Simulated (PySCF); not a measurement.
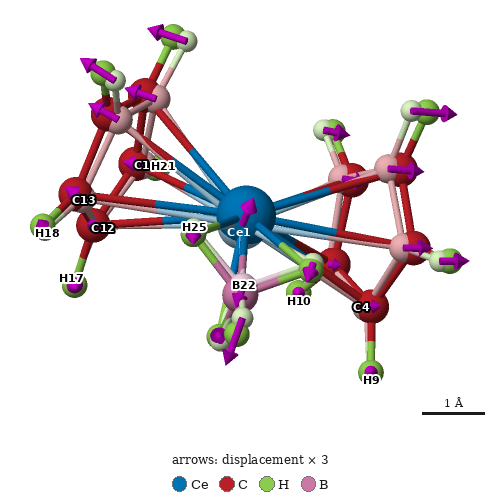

A relaxation of C10H14BCe. The starting structure is drawn faded, the final one solid; purple arrows show the displacements, 3 times their true length. The two geometries are superimposed by the best rigid fit.

A ball-and-stick model, seen from a free direction.

Computed with RKS PBE0, Ce lcecp-1-SVP with ECP47, C def2-SVP, H def2-SVP, B def2-SVP; non-relativistic Hamiltonian with scalar-relativistic core potentials; density fitting in PySCF. 

What happened in the run?

Over 18 geometry steps the energy falls by 37.3 kJ/mol. Largest force component: 1.4 eV/Å at the start, 0.0092 eV/Å at the end. An H atom moves most after the best rigid fit: 0.28 Å. By element the largest moves are H 0.28 Å, C 0.21 Å, Ce 0.19 Å, B 0.12 Å. Some distances before and after: C–Ce 2.667 → 2.810 Å, C–Ce 2.667 → 2.781 Å, Ce–H 2.443 → 2.385 Å, B–Ce 2.555 → 2.610 Å. Among the angles between lasting bonds that change: Ce–H–B 80.6° → 85.5°, Ce–B–H 70.6° → 65.7°, H–B–H 109.5° → 105.4°. Cost: 8 min on 4 threads of Arm Neoverse V1, on a shared host, peak memory 4.2 GiB.
